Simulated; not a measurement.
# Ca2MgPt2: one candidate structure, part 2 of 3

Aim: relax Ca2MgPt2 from this start, LiCu2P2 type (I4/mmm, No. 139), and see where it ends.

DFT PBE, scalar-relativistic, plane waves, PAW.

## (4) Relaxing cell and atoms

Contents of input.yaml:

```yaml
crystal:
  lattice:
    - [-1.9239256047, 1.9239256047, 9.0313601111]
    - [1.9239256047, -1.9239256047, 9.0313601111]
    - [1.9239256047, 1.9239256047, -9.0313601111]
  atoms:
    - { symbol: Ca, position: [0.3697012266, 0.3697012266, 0.0] }
    - { symbol: Ca, position: [0.6302987734, 0.6302987734, 0.0] }
    - { symbol: Mg, position: [0.0, 0.0, 0.0] }
    - { symbol: Pt, position: [0.75, 0.25, 0.5] }
    - { symbol: Pt, position: [0.25, 0.75, 0.5] }
basis:
  ecutwfc: 420
kpoints:
  mp_grid: { grid: [14, 14, 14] }
hamiltonian:
  xc: pbe
scf:
  occupations: { method: gaussian, width: 0.1 }
output:
  forces: true
  stress: true
  eigenvalues: true
relax:
  adjacent_minimum: "off"
  f_tol: 0.01
  max_steps: 80
  cell: { stress_tol: 0.05 }
```

Started as:

```sh
dft run input.yaml --threads 1 --pin off --max-ram 2560MiB --backend cpu --events-out ev --progress --plain --runs-dir out
```

Output:

```text
Warning: RAYON_NUM_THREADS=1 ignored (pool sized by the plan → 1); use --threads N
basis.fft_grid_basis auto: the FFT boxes are laid along the combinations [[1, 0, 1], [0, 1, 1], [0, 0, 1]] of the cell's own vectors, 3.848, 3.848 and 9.432 Å long. The dense box has 27×27×64 points. Along the cell's own vectors, as sized, it would have 64×64×64, 5.62 times as many. Of the 16 symmetry operations that the crystal satisfies within crystal.symmetry.tolerance (time reversal apart; of a slab, those that keep its plane) the dense box along the cell's own vectors carries 16, and the one as laid loses 12 of those. basis.fft_grid_basis: typed keeps the cell's own vectors: state it where this run's energies or levels are differenced outside the engine with another run's, or held beside a run that keeps those vectors.
Engine: dft, x86_64-unknown-linux-gnu
Pseudopotentials: kind: paw
Pseudopotential: Ca, paw, valence charge 10, recommended cutoff 420 eV (normal), Ca.paw
Pseudopotential: Mg, paw, valence charge 10, recommended cutoff 420 eV (normal), Mg.paw
Pseudopotential: Pt, paw, valence charge 18, recommended cutoff 420 eV (normal), Pt.paw
Functional definition: PBE
  parameter kappa = 0.804
  parameter beta = 0.06672455060314922
  exchange = pbe_x(kappa = kappa, mu = beta*pi^2/3)
  correlation = pbe_c(beta = beta)
Crystal: 5 atoms, lattice volume = 133.718 Å³
Basis set: ecut = 420 eV, 2611 PW (Γ), FFT grids on a1+a3, a2+a3, a3, exchange–correlation on 54×54×128 points (8 copies of the dense FFT grid, shifted against one another)
Bands: 40, of which v1, the nominal top of the filled ones, is band 33 counted from 1 (32 counted from 0)
Symmetry: 16 space group operations
Space group: I4/mmm (ITA 139), of the structure as read, at distance tolerance 5.1e-5 Å
k-points: 244 of 2744
Non-local potential: Ca, projectors of the file, l = 0: 3, l = 1: 2, l = 2: 2
Non-local potential: Mg, projectors of the file, l = 0: 3, l = 1: 2, l = 2: 1
Non-local potential: Pt, projectors of the file, l = 0: 3, l = 1: 2, l = 2: 2, l = 3: 1
PAW form: soft (Blöchl's): semilocal exchange-correlation on the pseudo side does not see the compensation charge
PAW one-centre angular grid: Ca, 110 points (default); XC on 64 Gauss nodes
PAW one-centre angular grid: Mg, 110 points (default); XC on 64 Gauss nodes
PAW one-centre angular grid: Pt, 590 points (default); XC on 64 Gauss nodes
Initial density: superposition of atomic densities (neutral atoms: chi_scale 0, normalization atom), corrected by the library's trained network
Initial wavefunctions: pseudopotential atomic-orbital guess
Functional: x = pbe(κ = 0.804, μ = 0.2195149727645171), c = pbe(β = 0.06672455060314922)
SCF iter   1: F=—  HF=-30605.424019 eV  |F-HF|=—  |Δ(HF+E_count)|=         —  Δρ=4.29e-3  dr2=1.06e-1  ethr=1.77e-3  ⟨swp⟩=7.8  Hψ=41845  notcnv=0
preconditioner: auto → Kerker (q_TF=auto, 2.425 Å⁻¹)  [metal: Δε(μ)=0.008 eV  Ē_g=4.752 eV  σ=0.100 eV  W_gap=0.04  n_scr=42 (ndim 8)  ℏωp=16.4 eV  f_vac=0.000  D(μ)=3.43/eV (n_scr^D=22)]
SCF iter   2: F=—  HF=-30605.420194 eV  |F-HF|=—  |Δ(HF+E_count)|=   3.82e-3  Δρ=2.26e-3  dr2=6.74e-3  ethr=1.61e-4  ⟨swp⟩=1.0  Hψ=11719  notcnv=0  defer=6
SCF iter   3: F=—  HF=-30605.419397 eV  |F-HF|=—  |Δ(HF+E_count)|=   7.97e-4  Δρ=1.10e-3  dr2=3.02e-3  ethr=1.02e-5  ⟨swp⟩=2.2  Hψ=12361  notcnv=0  defer=6
SCF iter   4: F=—  HF=-30605.418962 eV  |F-HF|=—  |Δ(HF+E_count)|=   4.35e-4  Δρ=3.28e-4  dr2=4.16e-4  ethr=4.58e-6  ⟨swp⟩=2.0  Hψ=12253  notcnv=0  defer=6
SCF iter   5: F=—  HF=-30605.418914 eV  |F-HF|=—  |Δ(HF+E_count)|=   4.77e-5  Δρ=9.30e-5  dr2=3.18e-5  ethr=6.30e-7  ⟨swp⟩=1.8  Hψ=10157  notcnv=0  defer=6
SCF iter   6: F=—  HF=-30605.418889 eV  |F-HF|=—  |Δ(HF+E_count)|=   2.54e-5  Δρ=2.80e-5  dr2=5.47e-6  ethr=4.82e-8  ⟨swp⟩=2.0  Hψ=12288  notcnv=0  defer=6
SCF iter   7: F=—  HF=-30605.418889 eV  |F-HF|=—  |Δ(HF+E_count)|=   4.62e-7  Δρ=1.06e-5  dr2=2.79e-7  ethr=8.29e-9  ⟨swp⟩=1.9  Hψ=10344  notcnv=0  defer=6
SCF iter   8: F=-30605.418888 eV  HF=-30605.418889 eV  |F-HF|=2.02e-8  |Δ(HF+E_count)|=   5.22e-8  Δρ=3.92e-6  dr2=4.01e-8  ethr=1.52e-10  ⟨swp⟩=8.8  Hψ=40044  notcnv=0
SCF 1 converged in 8 iterations: F = -30605.418888 eV  dr2 = 4.01e-8
relax step   1: F+E_penalty+E_count = -30605.41888850 eV  Δ(F+E_penalty+E_count) = +0.000e0 eV  max|allowed force component| = 9.522e-2 eV/Å  Δτ_max = 0.0000 Å  P = +0.194 GPa  Ω = 133.718 Å³  (8 SCF iters, dr2 threshold 1.00e-7 eV, accepted)
Crystal: 5 atoms, lattice volume = 133.976 Å³
Basis set: ecut = 420 eV, 2627 PW (Γ), FFT grids on a1+a3, a2+a3, a3, exchange–correlation on 54×54×128 points (8 copies of the dense FFT grid, shifted against one another)
Initial density: handed on by an earlier stage of this run
Initial wavefunctions: those handed on with the density
iter 1 solved again at ethr=5.35e-5 eV; its pass at ethr=3.10e-3 eV (dr2=3.53e-2 eV) is discarded
SCF iter   1: F=—  HF=-30605.423189 eV  |F-HF|=—  |Δ(HF+E_count)|=         —  Δρ=1.89e-3  dr2=3.69e-2  ethr=5.35e-5  ⟨swp⟩=2.0  Hψ=39389  notcnv=0
preconditioner: auto → Kerker (q_TF=auto, 2.425 Å⁻¹)  [metal: Δε(μ)=0.002 eV  Ē_g=4.633 eV  σ=0.100 eV  W_gap=0.01  n_scr=42 (ndim 8)  ℏωp=16.4 eV  f_vac=0.000  D(μ)=3.77/eV (n_scr^D=22)]
SCF iter   2: F=—  HF=-30605.421536 eV  |F-HF|=—  |Δ(HF+E_count)|=   1.65e-3  Δρ=8.76e-4  dr2=1.24e-2  ethr=5.35e-5  ⟨swp⟩=1.0  Hψ=9760  notcnv=0
SCF iter   3: F=—  HF=-30605.420488 eV  |F-HF|=—  |Δ(HF+E_count)|=   1.05e-3  Δρ=2.35e-4  dr2=8.01e-4  ethr=1.88e-5  ⟨swp⟩=1.0  Hψ=9760  notcnv=0
SCF iter   4: F=—  HF=-30605.420406 eV  |F-HF|=—  |Δ(HF+E_count)|=   8.22e-5  Δρ=6.20e-5  dr2=1.06e-5  ethr=1.21e-6  ⟨swp⟩=1.6  Hψ=10044  notcnv=0
SCF iter   5: F=—  HF=-30605.420379 eV  |F-HF|=—  |Δ(HF+E_count)|=   2.68e-5  Δρ=2.06e-5  dr2=1.06e-6  ethr=1.61e-8  ⟨swp⟩=2.1  Hψ=12415  notcnv=0
SCF iter   6: F=-30605.420379 eV  HF=-30605.420379 eV  |F-HF|=3.07e-8  |Δ(HF+E_count)|=   4.71e-8  Δρ=7.55e-6  dr2=1.04e-7  ethr=7.58e-10  ⟨swp⟩=6.4  Hψ=38367  notcnv=0
SCF 2 converged in 6 iterations: F = -30605.420379 eV  dr2 = 1.04e-7
relax step   2: F+E_penalty+E_count = -30605.42037915 eV  Δ(F+E_penalty+E_count) = -1.491e-3 eV  max|allowed force component| = 1.092e-2 eV/Å  Δτ_max = 0.0182 Å  P = -0.247 GPa  Ω = 133.976 Å³  energy of the carried Pulay correction = -3.234e-5 eV  (6 SCF iters, dr2 threshold 5.00e-7 eV, accepted)
Crystal: 5 atoms, lattice volume = 132.957 Å³
iter 1 solved again at ethr=1.52e-4 eV; its pass at ethr=3.10e-3 eV (dr2=1.00e-1 eV) is discarded
SCF iter   1: F=—  HF=-30605.428068 eV  |F-HF|=—  |Δ(HF+E_count)|=         —  Δρ=3.51e-3  dr2=1.04e-1  ethr=1.52e-4  ⟨swp⟩=1.0  Hψ=37343  notcnv=0
preconditioner: auto → Kerker (q_TF=auto, 2.428 Å⁻¹)  [metal: Δε(μ)=0.008 eV  Ē_g=4.613 eV  σ=0.100 eV  W_gap=0.05  n_scr=42 (ndim 8)  ℏωp=16.4 eV  f_vac=0.000  D(μ)=3.69/eV (n_scr^D=22)]
SCF iter   2: F=—  HF=-30605.423253 eV  |F-HF|=—  |Δ(HF+E_count)|=   4.82e-3  Δρ=1.38e-3  dr2=2.70e-2  ethr=1.52e-4  ⟨swp⟩=1.0  Hψ=9760  notcnv=0
SCF iter   3: F=—  HF=-30605.421472 eV  |F-HF|=—  |Δ(HF+E_count)|=   1.78e-3  Δρ=4.44e-4  dr2=1.68e-3  ethr=4.09e-5  ⟨swp⟩=1.0  Hψ=9760  notcnv=0
SCF iter   4: F=—  HF=-30605.421259 eV  |F-HF|=—  |Δ(HF+E_count)|=   2.13e-4  Δρ=1.01e-4  dr2=4.60e-5  ethr=2.54e-6  ⟨swp⟩=1.3  Hψ=9858  notcnv=0
SCF iter   5: F=—  HF=-30605.421235 eV  |F-HF|=—  |Δ(HF+E_count)|=   2.34e-5  Δρ=3.23e-5  dr2=2.80e-6  ethr=6.97e-8  ⟨swp⟩=1.8  Hψ=10473  notcnv=0
SCF iter   6: F=—  HF=-30605.421235 eV  |F-HF|=—  |Δ(HF+E_count)|=   1.60e-7  Δρ=1.19e-5  dr2=3.55e-7  ethr=3.24e-10  ⟨swp⟩=7.1  Hψ=40067  notcnv=0
SCF iter   7: F=-30605.421235 eV  HF=-30605.421235 eV  |F-HF|=1.83e-8  |Δ(HF+E_count)|=   1.48e-8  Δρ=4.14e-6  dr2=4.35e-8  ethr=3.24e-10  ⟨swp⟩=4.2  Hψ=31217  notcnv=0
SCF 3 converged in 7 iterations: F = -30605.421235 eV  dr2 = 4.35e-8
relax step   3: F+E_penalty+E_count = -30605.42123528 eV  Δ(F+E_penalty+E_count) = -8.561e-4 eV  max|allowed force component| = 8.482e-3 eV/Å  Δτ_max = 0.0106 Å  P = +0.018 GPa  Ω = 132.957 Å³  energy of the carried Pulay correction = +9.588e-5 eV  (7 SCF iters, dr2 threshold 2.14e-7 eV, accepted)
Crystal: 5 atoms, lattice volume = 132.870 Å³
Basis set: ecut = 420 eV, 2593 PW (Γ), FFT grids on a1+a3, a2+a3, a3, exchange–correlation on 54×54×128 points (8 copies of the dense FFT grid, shifted against one another)
iter 1 solved again at ethr=1.25e-7 eV; its pass at ethr=3.10e-3 eV (dr2=8.24e-5 eV) is discarded
SCF iter   1: F=—  HF=-30605.421457 eV  |F-HF|=—  |Δ(HF+E_count)|=         —  Δρ=1.68e-4  dr2=3.56e-5  ethr=1.25e-7  ⟨swp⟩=2.2  Hψ=44414  notcnv=0
preconditioner: auto → Kerker (q_TF=auto, 2.428 Å⁻¹)  [metal: Δε(μ)=0.004 eV  Ē_g=4.672 eV  σ=0.100 eV  W_gap=0.02  n_scr=42 (ndim 8)  ℏωp=16.4 eV  f_vac=0.000  D(μ)=3.73/eV (n_scr^D=22)]
SCF iter   2: F=—  HF=-30605.421424 eV  |F-HF|=—  |Δ(HF+E_count)|=   3.28e-5  Δρ=9.91e-5  dr2=1.44e-5  ethr=5.40e-8  ⟨swp⟩=1.6  Hψ=10486  notcnv=0
SCF iter   3: F=—  HF=-30605.421424 eV  |F-HF|=—  |Δ(HF+E_count)|=   1.24e-7  Δρ=2.43e-5  dr2=1.54e-6  ethr=2.17e-8  ⟨swp⟩=2.0  Hψ=13193  notcnv=0
SCF iter   4: F=—  HF=-30605.421423 eV  |F-HF|=—  |Δ(HF+E_count)|=   2.77e-7  Δρ=9.71e-6  dr2=3.42e-7  ethr=2.33e-9  ⟨swp⟩=2.0  Hψ=13847  notcnv=0
SCF iter   5: F=—  HF=-30605.421423 eV  |F-HF|=—  |Δ(HF+E_count)|=   3.27e-8  Δρ=3.74e-6  dr2=3.26e-8  ethr=5.18e-10  ⟨swp⟩=2.0  Hψ=10933  notcnv=0
SCF iter   6: F=-30605.421423 eV  HF=-30605.421423 eV  |F-HF|=4.11e-10  |Δ(HF+E_count)|=   2.81e-9  Δρ=9.21e-7  dr2=1.80e-9  ethr=3.69e-11  ⟨swp⟩=4.1  Hψ=31405  notcnv=0
SCF 4 converged in 6 iterations: F = -30605.421423 eV  dr2 = 1.80e-9
relax step   4: F+E_penalty+E_count = -30605.42142339 eV  Δ(F+E_penalty+E_count) = -1.881e-4 eV  max|allowed force component| = 5.050e-3 eV/Å  Δτ_max = 0.0013 Å  P = +0.019 GPa  Ω = 132.870 Å³  energy of the carried Pulay correction = +1.069e-4 eV  (6 SCF iters, dr2 threshold 2.44e-8 eV, accepted)
Crystal: 5 atoms, lattice volume = 132.515 Å³
iter 1 solved again at ethr=2.26e-6 eV; its pass at ethr=3.10e-3 eV (dr2=1.49e-3 eV) is discarded
SCF iter   1: F=—  HF=-30605.421941 eV  |F-HF|=—  |Δ(HF+E_count)|=         —  Δρ=7.35e-4  dr2=1.39e-3  ethr=2.26e-6  ⟨swp⟩=2.0  Hψ=47820  notcnv=0
preconditioner: auto → Kerker (q_TF=auto, 2.429 Å⁻¹)  [metal: Δε(μ)=0.006 eV  Ē_g=4.662 eV  σ=0.100 eV  W_gap=0.03  n_scr=42 (ndim 8)  ℏωp=16.4 eV  f_vac=0.000  D(μ)=3.66/eV (n_scr^D=22)]
SCF iter   2: F=—  HF=-30605.421847 eV  |F-HF|=—  |Δ(HF+E_count)|=   9.40e-5  Δρ=4.27e-4  dr2=4.23e-4  ethr=2.11e-6  ⟨swp⟩=1.0  Hψ=9760  notcnv=0
SCF iter   3: F=—  HF=-30605.421809 eV  |F-HF|=—  |Δ(HF+E_count)|=   3.72e-5  Δρ=9.95e-5  dr2=3.19e-5  ethr=6.41e-7  ⟨swp⟩=1.7  Hψ=10433  notcnv=0
SCF iter   4: F=—  HF=-30605.421775 eV  |F-HF|=—  |Δ(HF+E_count)|=   3.44e-5  Δρ=3.57e-5  dr2=3.88e-6  ethr=4.83e-8  ⟨swp⟩=2.0  Hψ=13027  notcnv=0
SCF iter   5: F=—  HF=-30605.421775 eV  |F-HF|=—  |Δ(HF+E_count)|=   2.51e-7  Δρ=9.54e-6  dr2=3.50e-7  ethr=5.88e-9  ⟨swp⟩=2.0  Hψ=11278  notcnv=0
SCF iter   6: F=—  HF=-30605.421775 eV  |F-HF|=—  |Δ(HF+E_count)|=   2.26e-8  Δρ=3.30e-6  dr2=2.75e-8  ethr=5.31e-10  ⟨swp⟩=2.1  Hψ=12813  notcnv=0
SCF iter   7: F=-30605.421775 eV  HF=-30605.421775 eV  |F-HF|=1.20e-9  |Δ(HF+E_count)|=   2.56e-9  Δρ=1.09e-6  dr2=3.44e-9  ethr=1.96e-11  ⟨swp⟩=4.3  Hψ=31924  notcnv=0
SCF 5 converged in 7 iterations: F = -30605.421775 eV  dr2 = 3.44e-9
relax step   5: F+E_penalty+E_count = -30605.42177513 eV  Δ(F+E_penalty+E_count) = -3.517e-4 eV  max|allowed force component| = 1.115e-3 eV/Å  Δτ_max = 0.0067 Å  P = +0.005 GPa  Ω = 132.515 Å³  energy of the carried Pulay correction = +1.518e-4 eV  (7 SCF iters, dr2 threshold 1.29e-8 eV, accepted)
Initial wavefunctions: pseudopotential atomic-orbital guess (no wavefunctions were taken with the density)
iter 1 solved again at ethr=1.62e-6 eV; its pass at ethr=3.10e-3 eV (dr2=1.07e-3 eV) is discarded
SCF iter   1: F=—  HF=-30605.421693 eV  |F-HF|=—  |Δ(HF+E_count)|=         —  Δρ=2.24e-5  dr2=8.07e-8  ethr=1.62e-6  ⟨swp⟩=2.6  Hψ=61506  notcnv=0
eigensolver tolerance schedule: the retry pair's looser diagonalisation over-reported the residual by 13264.63 of it (diagonalisation noise at an unbounded share of the residual, at the tolerance the schedule requests for it); recorded, not acted on — ethr = c·dr2/N_el stays at c = 1.0e-1
preconditioner: auto → Kerker (q_TF=auto, 2.429 Å⁻¹)  [metal: Δε(μ)=0.000 eV  Ē_g=4.670 eV  σ=0.100 eV  W_gap=0.00  n_scr=42 (ndim 8)  ℏωp=16.4 eV  f_vac=0.000  D(μ)=3.66/eV (n_scr^D=22)]
SCF iter   2: F=—  HF=-30605.421663 eV  |F-HF|=—  |Δ(HF+E_count)|=   3.03e-5  Δρ=1.12e-5  dr2=2.42e-8  ethr=1.22e-10  ⟨swp⟩=3.0  Hψ=22051  notcnv=0
SCF iter   3: F=—  HF=-30605.421664 eV  |F-HF|=—  |Δ(HF+E_count)|=   4.28e-7  Δρ=1.36e-6  dr2=3.40e-9  ethr=3.67e-11  ⟨swp⟩=2.0  Hψ=17155  notcnv=0
SCF iter   4: F=—  HF=-30605.421664 eV  |F-HF|=—  |Δ(HF+E_count)|=   3.36e-9  Δρ=2.87e-7  dr2=5.85e-10  ethr=5.15e-12  ⟨swp⟩=1.1  Hψ=9799  notcnv=0
SCF iter   5: F=—  HF=-30605.421664 eV  |F-HF|=—  |Δ(HF+E_count)|=  6.18e-11  Δρ=1.40e-7  dr2=1.22e-10  ethr=1.00e-12  ⟨swp⟩=1.3  Hψ=9860  notcnv=0
SCF iter   6: F=-30605.421664 eV  HF=-30605.421664 eV  |F-HF|=0.00e0  |Δ(HF+E_count)|=  1.09e-11  Δρ=3.52e-8  dr2=1.29e-12  ethr=1.00e-12  ⟨swp⟩=4.7  Hψ=33546  notcnv=0
SCF 6 converged in 6 iterations: F = -30605.421664 eV  dr2 = 1.29e-12
relax step   6: F+E_penalty+E_count = -30605.42166361 eV  Δ(F+E_penalty+E_count) = +1.115e-4 eV  max|allowed force component| = 1.107e-3 eV/Å  Δτ_max = 0.0000 Å  P = +0.005 GPa  Ω = 132.515 Å³  stress off target by 6.47e-3 GPa  SCF on the basis re-selected at this cell (its energy is not comparable with the rows above)  (6 SCF iters)
basis re-selected at this cell: Δ(F+E_penalty+E_count) = +1.115e-4 eV, ΔP = +0.000 GPa vs the last step (what re-selecting the basis moved, of the pressure what is left beyond the Pulay correction that the steps carried, after the strain that the cell walked since its last selection, with what the two solves' SCF thresholds leave and, on support functions, any second-order correction that the steps lacked; it is no measure of the basis error at this ecutwfc). This SCF's stress stands 6.47e-3 GPa from its target on what of the cell is left free (relax.cell.stress_tol is 5.00e-2 GPa) and its largest allowed force component is 1.11e-3 eV/Å (relax.f_tol is 1.00e-2 eV/Å): within both
SCF converged after 6 iterations
Free energy (F): -30605.421664 eV
Harris-Foulkes:  -30605.421664 eV  (|F-HF|=0.00e0)
Internal energy: -30605.403361 eV  (E = F + TS)
E sigma→0 (E₀):  -30605.412512 eV
Entropy (-TS):   -0.018302 eV (-3.660 meV/atom)
Fermi energy:    8.970714 eV
--- Per-component energies (eV) ---
  E_band       = -1322.175010
  E_kinetic    = 1909.259385
  E_local      = -11086.428672  (includes V_loc(G=0)·N_el)
  E_nonlocal   = 624.095688
  E_hartree    = 4476.912851
  E_xc         = -826.111083
  E_vxc        = -984.024596  (∫ρ·V_xc dr)
  E_paw        = -20919.094563  (= ΣΔE_a)
  E_vpaw       = -738.902855  (= ΣTr[D̂ρ^β])
  E_aug_tail   = 0.000369  (compensation charges beyond the density's cutoff)
  E_ewald      = -4784.037336
  E_smearing   = -0.018302  (= −TS)
  E_closure    = -0.000000  (closes the sum)
  Σ components = -30605.421664   (vs F -30605.421664, Δ=0.00e0)
--- Forces (eV/Å), atoms counted from 1 ---
  atom   1  Ca    -0.00000000     0.00000000     0.00110678
  atom   2  Ca     0.00000000     0.00000000    -0.00110678
  atom   3  Mg     0.00000000    -0.00000000    -0.00000000
  atom   4  Pt    -0.00000000     0.00000000     0.00000000
  atom   5  Pt     0.00000000     0.00000000    -0.00000000
  max |Σ_I F_I| component: 1.30e-18 eV/Å
--- Stress (GPa, compression-positive) ---
        0.006469       0.000000       0.000000
        0.000000       0.006469       0.000000
        0.000000       0.000000       0.002714
  P = ⅓ Tr σ = 0.0052 GPa (0.052 kbar)
--- Band table (eV; the first three rows and the last of 244) ---
  k-point 0: bands = ["-88.6370", "-88.6088", "-67.2474", "-43.0222", "-43.0222", "-42.8259", "-42.7687", "-42.7546", "-42.7546", "-34.0282", "-33.9911", "-33.9911", "-31.8598", "-31.8572", "-12.8907", "-12.8907", "-12.8892", "-12.8868", "-12.8868", "-12.8623", "2.3431", "4.1986", "4.2694", "4.4910", "5.7332", "5.7332", "6.0420", "6.6490", "6.9040", "7.9982", "7.9982", "9.1591", "10.5358", "10.5959", "11.0566", "11.4484", "11.9888", "12.1985", "12.1985", "12.5742"]
  k-point 1: bands = ["-88.6363", "-88.6095", "-67.2474", "-43.0238", "-43.0080", "-42.8245", "-42.7701", "-42.7696", "-42.7534", "-34.0281", "-33.9912", "-33.9912", "-31.8592", "-31.8567", "-12.8956", "-12.8944", "-12.8912", "-12.8911", "-12.8873", "-12.8616", "2.4830", "4.2957", "4.3533", "4.5936", "5.6865", "5.8227", "6.1022", "6.6711", "6.8856", "7.9287", "8.0091", "9.0561", "9.9782", "10.5329", "11.0306", "11.2633", "11.9006", "12.3039", "12.3816", "12.4333"]
  k-point 2: bands = ["-88.6344", "-88.6115", "-67.2474", "-43.0281", "-42.9680", "-42.8204", "-42.8116", "-42.7740", "-42.7500", "-34.0281", "-33.9914", "-33.9914", "-31.8574", "-31.8553", "-12.9086", "-12.9051", "-12.9036", "-12.9029", "-12.8827", "-12.8599", "2.8624", "4.5820", "4.5912", "4.9335", "5.5877", "6.0845", "6.2399", "6.5992", "6.8345", "7.9274", "8.0308", "8.7460", "8.7772", "10.3263", "10.9049", "11.0258", "11.8636", "12.0619", "12.3016", "12.3158"]
  k-point 243: bands = ["-88.6370", "-88.6088", "-67.2474", "-43.0222", "-43.0222", "-42.8259", "-42.7688", "-42.7546", "-42.7546", "-34.0282", "-33.9911", "-33.9911", "-31.8595", "-31.8575", "-12.8901", "-12.8901", "-12.8874", "-12.8874", "-12.8803", "-12.8712", "2.3888", "4.1923", "4.2694", "4.5206", "5.2773", "5.7341", "5.7341", "6.8965", "7.9956", "7.9956", "8.5686", "8.8768", "9.1602", "10.5359", "10.8172", "11.6553", "11.9188", "11.9188", "12.4534", "12.8260"]
--- Relaxed structure (5 steps of the walk, 5 accepted, 1 SCFs on fresh bases) ---
  F+E_penalty+E_count = -30605.42166361 eV   max|allowed force component| = 1.107e-3 eV/Å   (the final SCF, on the basis selected at the relaxed cell)
  cell:  # Å, volume = 132.5145 Å³
    - [-1.9294942300886915, 1.9294942300886915, 8.898495161948322]
    - [1.9294942300886915, -1.9294942300886915, 8.898495161948322]
    - [1.9294942300886915, 1.9294942300886915, -8.898495161948322]
  atoms:
    - { symbol: Ca, position: [0.3717383327831568, 0.3717383327831568, 9.112532703023639e-36] }
    - { symbol: Ca, position: [0.6282616672168432, 0.6282616672168432, 4.964561735744597e-36] }
    - { symbol: Mg, position: [6.002430194057734e-20, 6.002430194057738e-20, 1.071818580172197e-34] }
    - { symbol: Pt, position: [0.75, 0.25000000000000006, 0.5] }
    - { symbol: Pt, position: [0.25000000000000006, 0.75, 0.5] }
```

Run time: 6.1 min. Hardware: 1 thread of Intel Xeon Platinum 8259CL at 2.50GHz (Skylake/Cascade Lake), shared host; peak memory 1.1 GiB.

Step by step:

| step | energy from step 1 (eV/cell) | largest force component (eV/Å) | pressure (GPa) | volume (Å³) |
| --- | --- | --- | --- | --- |
| 1 | 0.0000 | 0.0952 | 0.19 | 133.72 |
| 2 | -0.0015 | 0.0109 | -0.25 | 133.98 |
| 3 | -0.0023 | 0.0085 | 0.02 | 132.96 |
| 4 | -0.0025 | 0.0050 | 0.02 | 132.87 |
| 5 | -0.0029 | 0.0011 | 0.01 | 132.51 |
| 6 | -0.0028 | 0.0011 | 0.01 | 132.51 |

Step 1 is the start. Step 6 repeats the geometry before it on a plane-wave basis chosen anew for that cell, so its energy need not be comparable with the rows above.

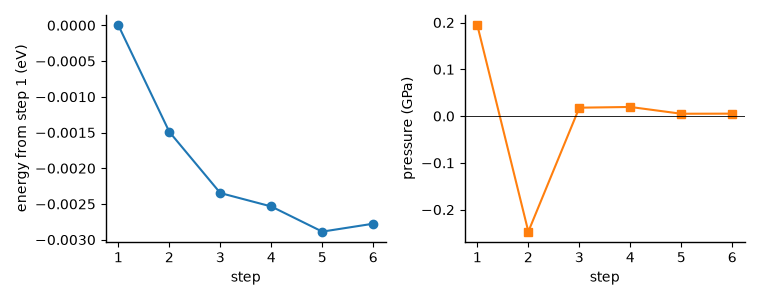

Energy and pressure along the relaxation.

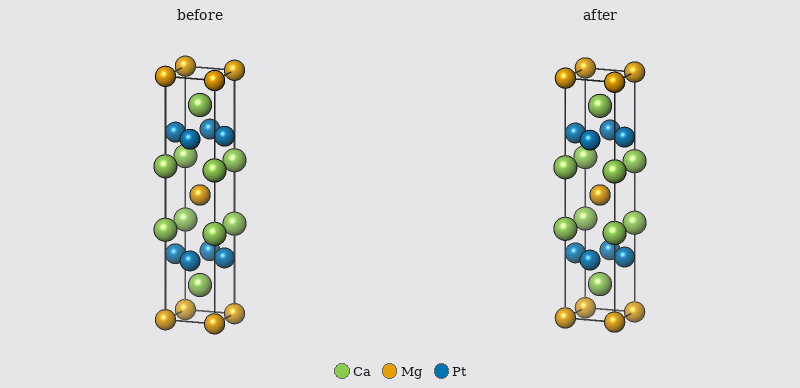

Before and after, at one scale.

Lengths and angles in the start's conventional setting:

|  | before | after | change |
| --- | --- | --- | --- |
| a (Å) | 3.848 | 3.859 | +0.3 % |
| b (Å) | 3.848 | 3.859 | +0.3 % |
| c (Å) | 18.063 | 17.797 | -1.5 % |
| volume (Å³/atom) | 26.74 | 26.50 | -0.9 % |
| shortest distance (Å) | 2.721 | 2.729 | +0.3 % |
| space group (0.01 Å) | I4/mmm | I4/mmm | same |

The run keeps the 16 symmetry operations of the start, so it could not have lowered the symmetry.

[end of part 2 of 3]
